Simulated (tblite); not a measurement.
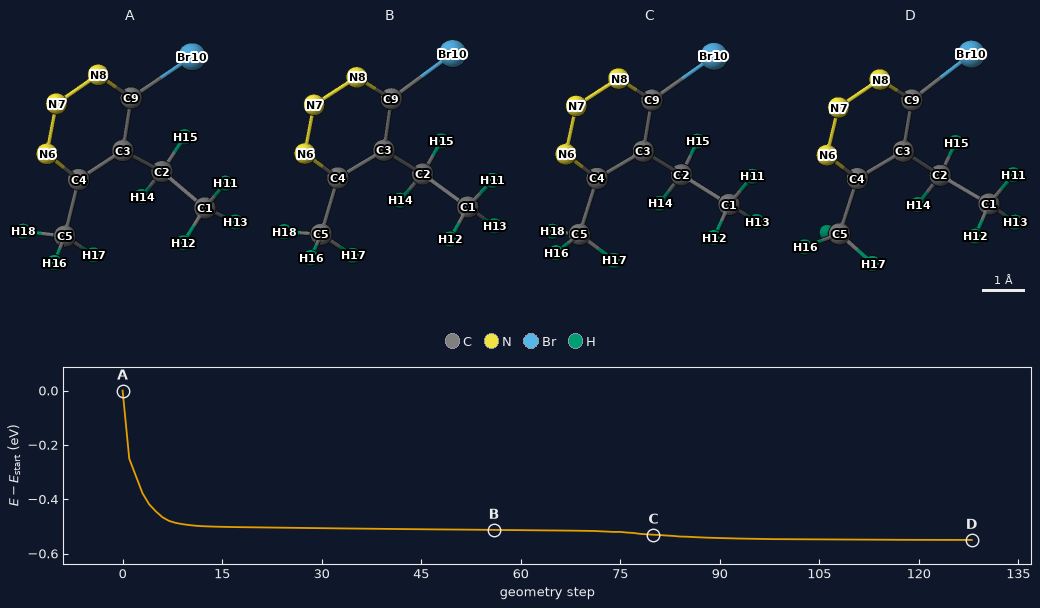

Frames of a relaxation of C6H8BrN3, marked on the history of the run. Style: ball-and-stick. Shown at a tilt.

Method: tblite 0.8.0, GFN2-xTB geometry optimisation, gas phase. 

> Describe the path.

The atom that moves furthest after the best rigid fit is H16 (0.86 Å). Largest moves by element: H 0.86 Å, Br 0.27 Å, C 0.17 Å, N 0.16 Å. Near-neighbour distances that change, for instance: Br10–H15 2.308 → 2.793 Å, C2–Br10 2.995 → 3.239 Å, C5–H18 1.143 → 1.089 Å, N6–N7 1.315 → 1.283 Å. Bond angles that change, for instance: C4–C5–H18 103.6° → 110.2°, H16–C5–H18 102.7° → 109.1°, C2–C3–C9 117.2° → 123.4°. Groups turn about C4–C5 by about 50°. Over 128 geometry steps the energy falls by 0.550 eV. From step 0 to 56: Br10 moves most (0.35 Å), energy −0.513 eV. From step 56 to 80: H16 moves most (0.39 Å), energy −0.018 eV. From step 80 to 128: H18 moves most (0.41 Å), energy −0.019 eV.

```
step  E − E(0), eV
   0        0.0000
   1       -0.2505
   2       -0.3136
   3       -0.3778
   4       -0.4184
   5       -0.4443
   6       -0.4660
   7       -0.4796
   8       -0.4870
   9       -0.4915
  10       -0.4948
  16       -0.5020
  22       -0.5037
  29       -0.5061
  35       -0.5078
  41       -0.5093
  47       -0.5107
  53       -0.5120
  60       -0.5136
  66       -0.5151
  72       -0.5177
  78       -0.5274
  85       -0.5378
  91       -0.5434
  97       -0.5465
 103       -0.5472
 109       -0.5481
 116       -0.5493
 122       -0.5494
 128       -0.5497
```
